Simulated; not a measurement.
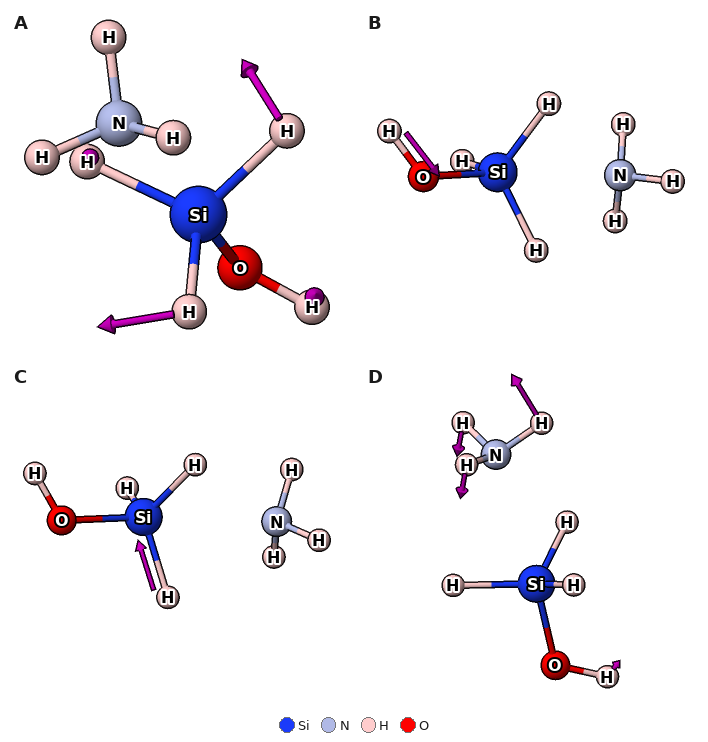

4 normal modes of one molecule or complex, as arrows. Harmonic vibrations computed with RKS PBE0-D4/def2-TZVP at a stationary point of the same level.

Match the panels to the wavenumbers 341 cm⁻¹, 938 cm⁻¹, 2261 cm⁻¹, 3928 cm⁻¹.

A: 938 cm⁻¹, H–Si–H bending
B: 3928 cm⁻¹, O–H stretching
C: 2261 cm⁻¹, Si–H stretching
D: 341 cm⁻¹

Time and hardware: the PBE0-D4/def2-TZVP vibrational analysis behind this (10 atoms in its input) needed 66 s of wall time on 2 threads (processor not recorded). The program was a development build.
